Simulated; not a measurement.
# quartet CH at 6 levels

Wanted: a comparison of 6 runs (UB2PLYP/3-21G, U-r2SCAN0/6-311G**, U-wB97X/6-311G**, UBHLYP/6-311G**, UBLYP/6-311G**, UCCSD/6-311G**) of quartet CH. 

The calculation is run with an electronic-structure code.

62 further runs of the same task are left out: 2 that didn't finish, 60 set aside as unsound or not needed.

### Step 1. The molecule

CH has 2 atoms, charge 0, and is taken as a quartet. SMILES of the parent species: `[CH]`. Geometry: relaxed at GFN2-xTB. That shape belongs to the parent species and isn't relaxed for this state.

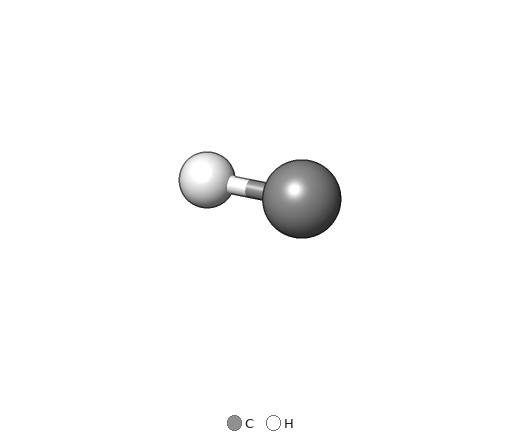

Viewed from a chosen angle; carbon grey, hydrogen white.

### Step 2. The energy at UB2PLYP/3-21G (run 1)

Contents of molecule.yaml:

```yaml
crystal:
  periodic: [false, false, false]
  atoms:
    - {symbol: C, position_ang: [0.000000, 0.000000, 0.000000]}
    - {symbol: H, position_ang: [0.000000, 0.000000, 1.114340]}
basis:
  gaussian:
    orbitals: 3-21G.json
hamiltonian:
  xc: {name: B2PLYP}
accuracy: high
magnetization:
  spin_polarized: true
  initial_magnetization: 3
correlation:
  frozen_orbitals: {C: 1, H: 0}
```

The basis set 3-21G is read from a file made from the Basis Set Exchange's data (not shown).

Run with:

```bash
$ dft run molecule.yaml --threads 1 --pin off --max-ram 2610MiB --events-out events.jsonl --progress --plain --runs-dir runs
```

The log of the run:

```text
Warning: RAYON_NUM_THREADS=1 ignored (pool sized by the plan → 1); use --threads N
Functional definition: B2PLYP
  name "B2PLYP"
  parameter a = 0.53
  parameter c = 0.27
  exchange = (1 - a)*b88_x + a*exact_x
  correlation = (1 - c)*lyp_c + c*(mp2_os + mp2_ss)
210 factors; integrals over basis functions are off by at most 1.4e-8 eV
mean field evaluation 1: about -1038.4822 eV, gradient 6.1e0 eV
mean field evaluation 2: about -1038.4794 eV, gradient 6.1e0 eV
mean field evaluation 4: about -1038.8592 eV, gradient 8.1e-1 eV
mean field evaluation 8: about -1038.8745 eV, gradient 1.1e-2 eV
mean field evaluation 16: about -1038.8745 eV, gradient 4.5e-8 eV
mean field -1038.87454571 eV, -38.1779353802 hartree, gradient 4.5e-8 eV, S^2 3.751218; 0 other end points of the search recorded, 0 dependent functions left out
1 core orbitals not correlated: weight in the atoms' cores, before any rotation towards them, 1.000 or more for the frozen orbitals, at most 0.000 for the correlated occupied ones
reference -1038.87455842 eV, -38.1779358473 hartree; 4, 1 occupied and 6, 9 virtual orbitals, 210 factors
second order -1.08723387 eV of doubles, -0.00000000 eV of singles
Total energy: -1039.16811156 eV, -38.1887237264 hartree
```

Run time: 0.51 s. Hardware: 1 thread of Arm Neoverse V1, shared host.

### Step 3. A single-point energy at U-r2SCAN0/6-311G(d,p) (run 2)

Contents of job.yaml:

```yaml
crystal:
  periodic: [false, false, false]
  atoms:
    - {symbol: C, position_ang: [0.000000, 0.000000, 0.000000]}
    - {symbol: H, position_ang: [0.000000, 0.000000, 1.114340]}
basis:
  gaussian: {orbitals: 6-311G_st__st_.json}
magnetization: {spin_polarized: true, initial_magnetization: 3}
hamiltonian: {xc: {name: r2SCAN0}}
accuracy: high
```

The basis set 6-311G** is read from a file made from the Basis Set Exchange's data (not shown).

Run with:

```bash
$ dft run job.yaml --threads 1 --pin off --max-ram 2610MiB --events-out events.jsonl --progress --plain --runs-dir runs
```

The log of the run:

```text
Warning: RAYON_NUM_THREADS=1 ignored (pool sized by the plan → 1); use --threads N
Functional definition: r2SCAN0
  name "r2SCAN0"
  parameter a = 0.25
  parameter k0 = 0.174
  parameter k1 = 0.065
  parameter a1 = 4.9479
  exchange = (1 - a)*r2scan_x(k0 = k0, k1 = k1, a1 = a1) + a*exact_x
  correlation = r2scan_c
362 factors; integrals over basis functions are off by at most 3.4e-9 eV
mean field evaluation 1: about -1045.7166 eV, gradient 8.4e0 eV
mean field evaluation 2: about -1046.0944 eV, gradient 4.3e0 eV
mean field evaluation 4: about -1046.2121 eV, gradient 2.6e-1 eV
mean field evaluation 8: about -1046.2165 eV, gradient 1.5e-2 eV
mean field evaluation 16: about -1046.2165 eV, gradient 1.4e-7 eV
mean field -1046.21647932 eV, -38.4477464641 hartree, gradient 2.5e-8 eV, S^2 3.752526; 0 other end points of the search recorded, 0 dependent functions left out
reference -1046.21648014 eV, -38.4477464941 hartree; 5, 2 occupied and 19, 22 virtual orbitals, 362 factors
Total energy: -1046.21648014 eV, -38.4477464941 hartree
```

Run time: 1.5 s. Hardware: 1 thread of Arm Neoverse V1, shared host; peak memory 0.11 GiB.

Run 3 isn't shown in full; the table further down has it.

### Step 4. The energy at UBHLYP/6-311G(d,p) (run 4)

Contents of job.yaml:

```yaml
crystal:
  periodic: [false, false, false]
  atoms:
    - symbol: C
      position_ang: [0.000000, 0.000000, 0.000000]
    - symbol: H
      position_ang: [0.000000, 0.000000, 1.114340]
basis:
  gaussian: {orbitals: 6-311G_st__st_.json}
magnetization: {spin_polarized: true, initial_magnetization: 3}
hamiltonian: {xc: {name: BHLYP}}
accuracy: high
```

The basis set 6-311G** is read from a file made from the Basis Set Exchange's data (not shown).

Run with:

```bash
$ dft run job.yaml --threads 1 --pin off --max-ram 2610MiB --events-out events.jsonl --progress --plain --runs-dir runs
```

The log of the run:

```text
Warning: RAYON_NUM_THREADS=1 ignored (pool sized by the plan → 1); use --threads N
Functional definition: BHLYP
  name "BHLYP"
  parameter a = 0.5
[... 1 set-up line as earlier in the session ...]
  correlation = lyp_c
362 factors; integrals over basis functions are off by at most 3.4e-9 eV
mean field evaluation 1: about -1045.6594 eV, gradient 7.3e0 eV
mean field evaluation 2: about -1045.9627 eV, gradient 2.9e0 eV
mean field evaluation 4: about -1046.0266 eV, gradient 2.5e-1 eV
mean field evaluation 8: about -1046.0341 eV, gradient 1.8e-2 eV
mean field evaluation 16: about -1046.0341 eV, gradient 5.6e-8 eV
mean field -1046.03405724 eV, -38.4410425762 hartree, gradient 6.2e-8 eV, S^2 3.751572; 0 other end points of the search recorded, 0 dependent functions left out
reference -1046.03407320 eV, -38.4410431627 hartree; 5, 2 occupied and 19, 22 virtual orbitals, 362 factors
Total energy: -1046.03407320 eV, -38.4410431627 hartree
```

Run time: 0.56 s. Hardware: 1 thread of Arm Neoverse V1, shared host.

Run 5 isn't shown in full; the table further down has it.

### Step 5. A single-point energy at UCCSD/6-311G(d,p) (run 6)

Contents of input.yaml:

```yaml
crystal:
  periodic: [false, false, false]
  atoms:
    - {symbol: C, position_ang: [0.000000, 0.000000, 0.000000]}
    - {symbol: H, position_ang: [0.000000, 0.000000, 1.114340]}
basis:
  gaussian:
    orbitals: 6-311G_st__st_.json
magnetization:
  spin_polarized: true
  initial_magnetization: 3
correlation:
  method: ccsd
  frozen_orbitals: {C: 1, H: 0}
accuracy: high
scf:
  omitted_lower_state_checks: [cluster_reference, increment]
```

The basis set 6-311G** is read from a file made from the Basis Set Exchange's data (not shown).

Run with:

```bash
$ dft run input.yaml --threads 1 --pin off --max-ram 2610MiB --events-out events.jsonl --progress --plain --runs-dir runs
```

The log of the run:

```text
Warning: RAYON_NUM_THREADS=1 ignored (pool sized by the plan → 1); use --threads N
[... 12 lines left out ...]
1 core orbitals not correlated: weight in the atoms' cores, before any rotation towards them, 1.000 or more for the frozen orbitals, at most 0.000 for the correlated occupied ones
[... 21 lines left out ...]
Total energy: -1044.01983523 eV, -38.3670212827 hartree
Checks for a lower state left out: cluster_reference, increment
```

It took 0.39 s on 1 thread of Arm Neoverse V1, shared host.

### Step 6. The series

| run | level | frozen core orbitals | energy (Eh) | ⟨S²⟩ | wall time |
| --- | --- | --- | --- | --- | --- |
| 1 | UB2PLYP/3-21G | 1 | -38.188724 | 3.751 | 0.51 s |
| 2 | U-r2SCAN0/6-311G** | – | -38.447746 | 3.753 | 1.5 s |
| 3 | U-wB97X/6-311G** | – | -38.448231 | 3.754 | 2.9 s |
| 4 | UBHLYP/6-311G** | – | -38.441043 | 3.752 | 0.56 s |
| 5 | UBLYP/6-311G** | – | -38.438712 | 3.751 | 0.59 s |
| 6 | UCCSD/6-311G** | 1 | -38.367021 | 3.754 | 0.39 s |

### Step 7. What came out

| quantity | value |
| --- | --- |
| run 6: total energy | -38.36702 Eh |
| run 6: correlation energy (1 core orbital frozen) | -81.6 mEh |
| run 6: ⟨S²⟩ of the reference determinant | 3.754 |
| run 6: T1 diagnostic | 0.018 |

In words: Totals of different functionals can't be ranked against each other. All runs together took 6.4 s, the longest 2.9 s.
